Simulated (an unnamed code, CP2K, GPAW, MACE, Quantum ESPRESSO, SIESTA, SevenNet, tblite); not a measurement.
## CP2K on random packing of Ge3N4 (70 atoms): settings against a plane-wave reference

Aim: run random packing of Ge3N4 (70 atoms) in CP2K and see how near its forces come to a plane-wave reference.

Program: CP2K 2026.2. Level of theory: the method is named at each step. Results are calculated unless marked as measured.

**1. The structure**

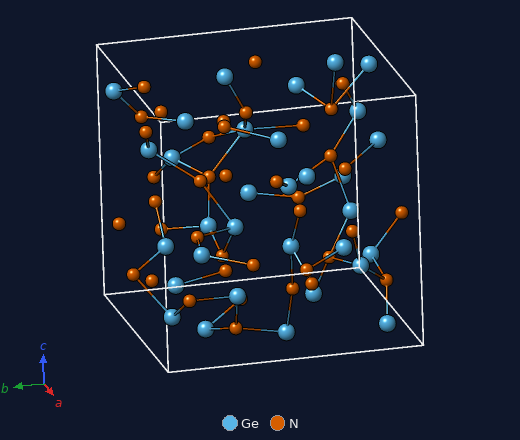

Start, viewed from a free direction; germanium blue, nitrogen orange. Bonds to atoms that aren't drawn are left out. Some periodic images of atoms are drawn too.

The cell holds 70 atoms: 30 Ge and 40 N. Its edges and angles: a = 9.946 Å, b = 9.946 Å, c = 9.946 Å, α = 90.0°, β = 90.0°, γ = 90.0°. 70 atoms (30 Ge, 40 N) packed at random in a cube at 4.62 g/cm³ and pushed apart as soft spheres, cations and anions kept from their own kind; a start for melting by ab initio MD, not an equilibrated structure. Then every atom was moved at random, 0.02 Å r.m.s. a Cartesian component.

The yardstick, on the same geometry:

| Quantity | Value |
| --- | --- |
| method | Kohn-Sham DFT, PBE, SSSP efficiency 1.3.0 pseudopotentials, plane waves (Quantum ESPRESSO 7.5); sssp-pbe-1.3.0-efficiency, cutoffs 60/480 Ry, Γ point |
| r.m.s. force component | 1.145 eV/Å |
| longest force | 3.745 eV/Å |
| pressure | -5.791 GPa |
| time | 5.5 min on 4 MPI ranks of Intel Xeon Platinum 8375C at 2.90GHz (Ice Lake), shared host |
| CPU time | 22 min |

**2. PBE, DZVP-MOLOPT-SR, 600/50 Ry, diagonalisation**

Method: Kohn-Sham DFT, PBE, GTH-PBE pseudopotentials, Gaussian and plane waves, DZVP-MOLOPT-SR-GTH, diagonalisation.

File input.inp:

```
&GLOBAL
  PROJECT cell
  RUN_TYPE ENERGY_FORCE
  PRINT_LEVEL LOW
&END GLOBAL
&FORCE_EVAL
  METHOD QS
  STRESS_TENSOR ANALYTICAL
  &DFT
    BASIS_SET_FILE_NAME BASIS_MOLOPT
    POTENTIAL_FILE_NAME GTH_POTENTIALS
    &MGRID
      CUTOFF 600
      REL_CUTOFF 50
      NGRIDS 5
    &END MGRID
    &QS
      EPS_DEFAULT 1.0E-12
    &END QS
    &SCF
      SCF_GUESS ATOMIC
      EPS_SCF 5.0E-06
      MAX_SCF 200
      ADDED_MOS 14
      &DIAGONALIZATION
        ALGORITHM STANDARD
      &END DIAGONALIZATION
      &SMEAR ON
        METHOD FERMI_DIRAC
        ELECTRONIC_TEMPERATURE [K] 580
      &END SMEAR
      &MIXING
        METHOD BROYDEN_MIXING
        ALPHA 0.3
        NBROYDEN 12
      &END MIXING
      &PRINT
        &RESTART OFF
        &END RESTART
      &END PRINT
    &END SCF
    &XC
      &XC_FUNCTIONAL PBE
      &END XC_FUNCTIONAL
    &END XC
    &PRINT
      &MULLIKEN ON
      &END MULLIKEN
      &HIRSHFELD ON
        SHAPE_FUNCTION DENSITY
      &END HIRSHFELD
      &MO ON
        EIGENVALUES T
        OCCUPATION_NUMBERS T
        MO_INDEX_RANGE 149 172
        &EACH
          QS_SCF 0
        &END EACH
        ADD_LAST NUMERIC
      &END MO
    &END PRINT
  &END DFT
  &SUBSYS
    &CELL
      A 9.94600 0.00000 0.00000
      B 0.00000 9.94600 0.00000
      C 0.00000 0.00000 9.94600
    &END CELL
    &COORD
      SCALED
      Ge 0.42489 0.01424 0.64456
      Ge 0.24427 0.56144 0.90004
      Ge 0.43979 0.86039 0.31437
      Ge 0.28480 0.29312 0.84952
      Ge 0.01692 0.07388 0.83372
      Ge 0.84133 0.09992 0.04880
      Ge 0.74864 0.20700 0.48297
      Ge 0.92639 0.40541 0.22805
      Ge 0.68894 0.75082 0.46255
      Ge 0.18097 0.34450 0.60456
      Ge 0.63138 0.58321 0.81266
      Ge 0.85893 0.63089 0.63518
      Ge 0.87403 0.93005 0.30083
      Ge 0.12853 0.64560 0.15968
      Ge 0.91534 0.27409 0.68154
      Ge 0.76230 0.47639 0.03097
      Ge 0.64800 0.15116 0.22631
      Ge 0.57556 0.40555 0.54868
      Ge 0.15644 0.09593 0.13949
      Ge 0.75836 0.79073 0.07560
      Ge 0.39364 0.75727 0.78941
      Ge 0.66369 0.14704 0.84873
      Ge 0.64219 0.87349 0.73315
      Ge 0.44929 0.58794 0.08914
      Ge 0.38004 0.35637 0.24272
      Ge 0.20083 0.85727 0.62591
      Ge 0.27063 0.00351 0.89887
      Ge 0.00269 0.19479 0.38674
      Ge 0.45471 0.59048 0.36768
      Ge 0.49302 0.85649 0.04788
      N 0.36100 0.97114 0.18962
      N 0.87031 0.10542 0.23255
      N 0.73305 0.74881 0.83091
      N 0.26791 0.69412 0.27998
      N 0.93805 0.73876 0.95647
      N 0.25878 0.10648 0.48780
      N 0.15230 0.85603 0.86259
      N 0.14921 0.96981 0.32675
      N 0.82064 0.98974 0.72446
      N 0.39046 0.40784 0.50907
      N 0.22790 0.28018 0.32828
      N 0.48813 0.16051 0.90588
      N 0.95470 0.05775 0.52347
      N 0.58581 0.40464 0.14234
      N 0.62952 0.25075 0.67086
      N 0.01516 0.82177 0.63580
      N 0.40626 0.52249 0.80320
      N 0.74066 0.38014 0.84082
      N 0.82516 0.66560 0.20315
      N 0.61953 0.63925 0.01989
      N 0.35600 0.27397 0.07665
      N 0.43304 0.93796 0.83958
      N 0.72466 0.94411 0.48084
      N 0.24004 0.14897 0.72535
      N 0.31543 0.74361 0.04535
      N 0.77230 0.94238 0.96491
[... 10 atom lines left out ...]
      N 0.76738 0.30153 0.31353
      N 0.15261 0.54799 0.67004
      N 0.03434 0.21511 0.02536
      N 0.64156 0.96651 0.25171
    &END COORD
    &KIND Ge
      BASIS_SET DZVP-MOLOPT-SR-GTH-q4
      POTENTIAL GTH-PBE-q4
    &END KIND
    &KIND N
      BASIS_SET DZVP-MOLOPT-SR-GTH-q5
      POTENTIAL GTH-PBE-q5
    &END KIND
  &END SUBSYS
  &PRINT
    &FORCES ON
    &END FORCES
    &STRESS_TENSOR ON
    &END STRESS_TENSOR
  &END PRINT
&END FORCE_EVAL
```

Command:

```console
> OMP_NUM_THREADS=1 mpirun -np 4 cp2k.psmp -i input.inp > output.txt
```

Numbers of over 12 decimals in the logs are rounded to 6 here.

The program printed:

```text
CP2K| version string:                                       CP2K version 2026.2
 CP2K| Input file name                                                 input.inp
 GLOBAL| Basis set file name                                        BASIS_MOLOPT
 GLOBAL| Potential file name                                      GTH_POTENTIALS
 GLOBAL| Run type                                                   ENERGY_FORCE
 GLOBAL| Total number of message passing processes                             4
 GLOBAL| Number of threads for this process                                    1
 TOTAL NUMBERS AND MAXIMUM NUMBERS
  Total number of            - Atomic kinds:                                   2
                             - Atoms:                                         70
                             - Shell sets:                                    70
                             - Shells:                                       350
                             - Primitive Cartesian functions:                320
                             - Cartesian basis functions:                    980
                             - Spherical basis functions:                    910
  Maximum angular momentum of- Orbital basis functions:                        2
                             - Local part of the GTH pseudopotential:          2
                             - Non-local part of the GTH pseudopotential:      4
 SCF PARAMETERS         Density guess:                                    ATOMIC
                        max_scf:                                             200
                        eps_scf:                                        5.00E-06
                        added MOs                                        14    0
                        Mixing method:                            BROYDEN_MIXING
                                                charge density mixing in g-space
                        Smear method:                                FERMI_DIRAC
                        Electronic temperature [K]:                        580.0
                        Electronic temperature [a.u.]:                  1.84E-03
                        Accuracy threshold:                             1.00E-10
 Extrapolation method: initial_guess
 Number of electrons:                                                        320
 Number of occupied orbitals:                                                160
 Number of molecular orbitals:                                               174
 Number of orbital functions:                                                910
 Number of independent orbital functions:                                    910
 SCF WAVEFUNCTION OPTIMIZATION
  Step     Update method      Convergence         Total energy    Change
 *** the last MO => Add more MOs for proper smearing.                   ***
     1 NoMix/Diag. 0.30E+00    0.99835495      -513.3564677998 -5.13E+02
 *** the last MO => Add more MOs for proper smearing.                   ***
     2 Broy./Diag. 0.30E+00    1.18239817      -480.4867564698  3.29E+01
 *** the last MO => Add more MOs for proper smearing.                   ***
     3 Broy./Diag. 0.30E+00    1.45524062      -517.5037914333 -3.70E+01
[...]
4 Broy./Diag. 0.30E+00    0.87413244      -515.7015173465  1.80E+00
[...]
*** the last MO => Add more MOs for proper smearing.                   ***
    33 Broy./Diag. 0.30E+00    0.00000679      -511.3443108854 -8.43E-06
 *** the last MO => Add more MOs for proper smearing.                   ***
    34 Broy./Diag. 0.30E+00    0.00000337      -511.3443175151 -6.63E-06
  *** SCF run converged in    34 steps ***
  Electronic density on regular grids:       -320.0000000000        0.0000000000
  Core density on regular grids:              319.9999999995       -0.0000000005
  Total charge density on r-space grids:       -0.0000000005
  Total charge density g-space grids:          -0.0000000005
  Overlap energy of the core charge distribution:               1.21585e-06
  Self energy of the core charge distribution:              -1244.775680
  Core Hamiltonian energy:                                    335.954419
  Hartree energy:                                             528.638874
  Exchange-correlation energy:                               -131.148527
  Electronic entropic energy:                                  -0.013406
  Fermi energy:                                                 0.163863
  Total energy:                                              -511.344318
  Total energy (extrapolated to T->0):                       -511.337615
 MO| EIGENVALUES AND OCCUPATION NUMBERS
 MO|
 MO|  Index      Eigenvalue [a.u.]        Eigenvalue [eV]             Occupation
 MO|    149               0.144685               3.937071               1.999942
 MO|    150               0.146422               3.984339               1.999850
 MO|    151               0.148516               4.041320               1.999530
[...]
MO|    171               0.181858               4.948608               0.000111
 MO|    172               0.183090               4.982127               0.000057
 MO| Sum:                                                             320.000000
 MO| E(Fermi):            0.163863 a.u.          4.458929 eV
 !-----------------------------------------------------------------------------!
                     Mulliken Population Analysis
 #  Atom  Element  Kind  Atomic population                           Net charge
       1     Ge       1          3.388240                              0.611760
       2     Ge       1          3.500215                              0.499785
       3     Ge       1          3.240048                              0.759952
[...]
69     N        2          5.455055                             -0.455055
      70     N        2          5.520268                             -0.520268
 # Total charge                            320.000000                 -0.000000
 !-----------------------------------------------------------------------------!
 !-----------------------------------------------------------------------------!
                           Hirshfeld Charges
  #Atom  Element  Kind  Ref Charge     Population                    Net charge
      1       Ge     1       4.000          3.724                         0.276
      2       Ge     1       4.000          3.781                         0.219
      3       Ge     1       4.000          3.682                         0.318
[...]
69       N      2       5.000          5.209                        -0.209
     70       N      2       5.000          5.223                        -0.223
  Total Charge                                                           -0.000
 !-----------------------------------------------------------------------------!
 ENERGY| Total FORCE_EVAL ( QS ) energy [hartree]           -511.344317
 FORCES| Atomic forces [hartree/bohr]
 FORCES|   Atom     x               y               z               |f|
 FORCES|      1 -9.80078288E-03  4.48124777E-02 -4.35080690E-02   6.32231411E-02
 FORCES|      2 -3.85163967E-02 -1.41983433E-02 -1.27576218E-02   4.29867733E-02
 FORCES|      3 -1.64754808E-03  1.59317801E-02  1.93700971E-02   2.51343728E-02
[...]
FORCES|     69 -2.43552517E-02 -1.85664844E-02 -2.36213139E-02   3.86763377E-02
 FORCES|     70  1.66660872E-02 -5.75301639E-02  6.74006193E-03   6.02735983E-02
 FORCES| Sum    -1.52667292E-04 -3.89431640E-04  2.72740726E-05
 FORCES| Total atomic force                                       4.19175595E-04
 STRESS| Analytical stress tensor [bar]
 STRESS|                        x                   y                   z
 STRESS|      x       -4.99927253732E+04  -9.27865025228E+03   5.29457118836E+03
 STRESS|      y       -9.27865025228E+03  -4.19258723586E+04  -6.24782129082E+03
 STRESS|      z        5.29457118836E+03  -6.24782129082E+03  -2.55819436875E+04
 STRESS| 1/3 Trace                                            -3.91668471398E+04
```

Hardware: 4 MPI ranks of Intel Xeon Platinum 8375C at 2.90GHz (Ice Lake), shared host.

Banners, paths, timers and routine set-up lines are dropped from the logs unmarked, and long logs keep their key lines alone; longer cuts are marked.

Numbers from this run, and their distance from the reference:

```
r.m.s. force component                  : 1.167 eV/Å
r.m.s. difference of force components   : 80.93 meV/Å
longest difference of force vectors     : 262 meV/Å
force difference over r.m.s. force      : 7.067 %
slope of forces against the reference's : 1.017
correlation of force components         : 0.9977
pressure                                : -3.917 GPa
pressure difference                     : 1.874 GPa
```

Length of the force difference by element (eV/Å):

```csv
element,atoms,mean,most
Ge,30,0.14,0.26
N,40,0.13,0.23
```

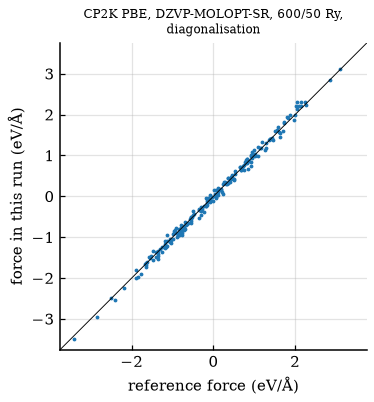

Force components against those of the reference; the line marks equality.

The surroundings of N36, whose charge lies farthest from its element's mean, nearest first, numbered as they follow in the input and with coordinates relative to it.

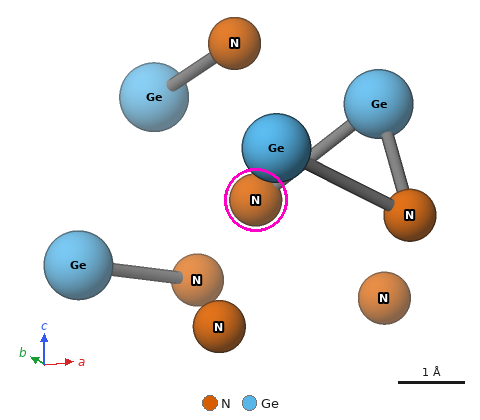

The atoms of the table, within 2.9 Å (arrows a, b, c point along x, y, z); some may hide others; the central atom is ringed.

```csv
atom,x,y,z,distance (Å),Hirshfeld charge (e),Fx,Fy,Fz (eV/Å)
N36,0.00,0.00,0.00,0.00,-0.06,-0.84,-0.56,-1.08
N41,-0.31,1.73,-1.59,2.37,-0.18,-1.14,-1.22,0.71
N38,-1.09,-1.36,-1.60,2.37,-0.12,-0.12,1.98,-0.05
N54,-0.19,0.42,2.36,2.41,-0.25,-0.23,0.04,1.54
Ge1,1.65,-0.92,1.56,2.45,0.28,-0.50,2.30,-2.24
N58,1.72,-2.11,0.07,2.73,-0.23,-0.68,-0.95,-0.09
Ge10,-0.77,2.37,1.16,2.75,0.26,0.43,2.23,-2.00
N63,2.20,0.32,-1.77,2.84,-0.17,-0.90,0.94,-0.46
Ge28,-2.55,0.88,-1.01,2.88,0.23,1.92,-0.83,-0.21
Ge26,-0.58,-2.48,1.37,2.89,0.26,-0.91,-1.69,-0.65
```

Forces lie 7.1 % from the reference's.

**3. PBE, SZV-MOLOPT-SR, 600/50 Ry, diagonalisation**

Method: Kohn-Sham DFT, PBE, GTH-PBE pseudopotentials, Gaussian and plane waves, SZV-MOLOPT-SR-GTH, diagonalisation.

input.inp: that of step 2 with these lines changed.

```diff
@@ -69,7 +69,30 @@
     &COORD
-      SCALED
-[... 70 atom lines left out: the same atoms as in the first run ...]
+      Ge 4.22596 0.14163 6.41079
+      Ge 2.42951 5.58408 8.95180
+      Ge 4.37415 8.55744 3.12672
+      Ge 2.83262 2.91537 8.44933
+      Ge 0.16829 0.73481 8.29218
+      Ge 8.36787 0.99380 0.48536
+      Ge 7.44597 2.05882 4.80362
+      Ge 9.21387 4.03221 2.26819
+      Ge 6.85220 7.46766 4.60052
+      Ge 1.79993 3.42640 6.01295
+      Ge 6.27971 5.80061 8.08272
+      Ge 8.54292 6.27483 6.31750
+      Ge 8.69310 9.25028 2.99206
+      Ge 1.27836 6.42114 1.58818
+      Ge 9.10397 2.72610 6.77860
+      Ge 7.58184 4.73817 0.30803
+      Ge 6.44501 1.50344 2.25088
+      Ge 5.72452 4.03360 5.45717
+      Ge 1.55595 0.95412 1.38737
+      Ge 7.54265 7.86460 0.75192
+[... 46 atom lines left out ...]
+      N 7.63236 2.99902 3.11837
+      N 1.51786 5.45031 6.66422
+      N 0.34155 2.13948 0.25223
+      N 6.38096 9.61291 2.50351
     &END COORD
     &KIND Ge
-      BASIS_SET DZVP-MOLOPT-SR-GTH-q4
+      BASIS_SET SZV-MOLOPT-SR-GTH-q4
       POTENTIAL GTH-PBE-q4
@@ -77,3 +100,3 @@
     &KIND N
-      BASIS_SET DZVP-MOLOPT-SR-GTH-q5
+      BASIS_SET SZV-MOLOPT-SR-GTH-q5
       POTENTIAL GTH-PBE-q5
```

Command:

```console
> OMP_NUM_THREADS=2 cp2k.psmp -i input.inp > output.txt
```

The program printed:

```text
CP2K| version string:                                       CP2K version 2026.2
 CP2K| Input file name                                                 input.inp
 GLOBAL| Basis set file name                                        BASIS_MOLOPT
 GLOBAL| Potential file name                                      GTH_POTENTIALS
[... lines left out ...]
 Number of electrons:                                                        320
[... lines left out ...]
  Step     Update method      Convergence         Total energy    Change
[... lines left out ...]
  *** SCF run converged in    41 steps ***
[... lines left out ...]
  Fermi energy:                                                 0.223316
  Total energy:                                              -507.942665
  Total energy (extrapolated to T->0):                       -507.935808
[... lines left out ...]
 MO| E(Fermi):            0.223316 a.u.          6.076735 eV
[... lines left out ...]
 ENERGY| Total FORCE_EVAL ( QS ) energy [hartree]           -507.942654
[... lines left out ...]
 FORCES|      1 -6.48313505E-03  5.07104991E-02 -5.50973066E-02   7.51618184E-02
 FORCES|      2 -4.88533477E-02 -1.53127623E-02 -5.88192114E-03   5.15337488E-02
 FORCES|      3  1.00493515E-02  2.60675712E-03  2.37266777E-02   2.58986464E-02
[...]
FORCES|     69 -3.60885051E-02 -7.12057535E-03 -3.74444344E-02   5.24896986E-02
 FORCES|     70  1.93741984E-02 -7.27748752E-02  1.75079558E-02   7.73179833E-02
 FORCES| Sum    -3.58779109E-05 -3.41244402E-04  2.36284113E-04
 FORCES| Total atomic force                                       4.16611508E-04
 STRESS| Analytical stress tensor [bar]
 STRESS|                        x                   y                   z
 STRESS|      x        1.64736305120E+04  -8.36177207010E+03   2.74590958280E+02
 STRESS|      y       -8.36177207010E+03   4.29499977062E+04  -1.12805497423E+04
 STRESS|      z        2.74590958280E+02  -1.12805497423E+04   4.46914393732E+04
 STRESS| 1/3 Trace                                             3.47050225305E+04
```

Compared with the plane-wave run:

| Item | Value |
| --- | --- |
| r.m.s. force component | 1.428 eV/Å |
| r.m.s. difference of force components | 568.8 meV/Å |
| longest difference of force vectors | 1857 meV/Å |
| force difference over r.m.s. force | 49.67 % |
| slope of forces against the reference's | 1.155 |
| correlation of force components | 0.9256 |
| pressure | 3.47 GPa |
| pressure difference | 9.261 GPa |

This is a coarse setting, run to see what it loses.

Against the first run (7.1 %), the force difference from the reference is 50 %, with 280 basis functions against 910: the smaller basis costs accuracy.

[end of part 1 of 2]

[Also dropped from logs without a mark: logging warnings of Python, and SIESTA's first energy breakdown and zero terms.]

[Logs are printed without paths, hosts, clocks, repeated set-up lines and the standing remarks that a program may print on its own settings, such as how far it seeks lower states.]

[Hosts, paths, dates, database ids (printed as entryN), source tags and the programs' standing remarks are cut or masked in the printed files.]
